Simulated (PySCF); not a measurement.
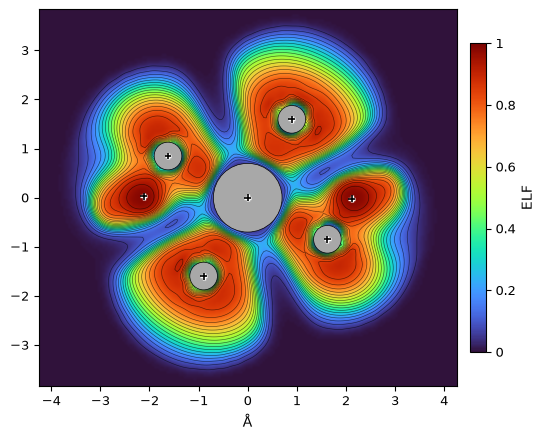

The electron localisation function on a plane through atoms (crosses mark nuclei in the plane; grey discs cover the cores).

Method: PBE0/pcSseg-1, SCF density, gas phase, non-relativistic (PySCF).

Candidates:
A. H6O6Si (SMILES O[Si-2](O)(O)(O)(O)O) (charge −2)
B. C2H3BCl2 (SMILES C=CB(Cl)Cl)
C. C4H14BN (SMILES [H]B([H])([H])<-N(C)(C)CC)

> Which system is this?

Candidate A: H6O6Si on the plane of atoms O6, Si1 and O10, which holds Si, O and H. Si–O (1.83 Å): the ELF peaks at about 0.90 between the atoms; a shared but strongly polarised pair. O–H (0.97 Å): the ELF climbs to about 1 towards the hydrogen, as it does in any bond to H: an ordinary covalent bond to hydrogen.

Cost: 3 timed runs behind this (PBE0/pcSseg-1 NMR shielding; inputs of 8 to 20 atoms) needed 31 to 65 s of wall time each, on one thread of AMD EPYC or Intel Xeon at 2.5 GHz. The hosts were shared with other jobs, which can slow a run.
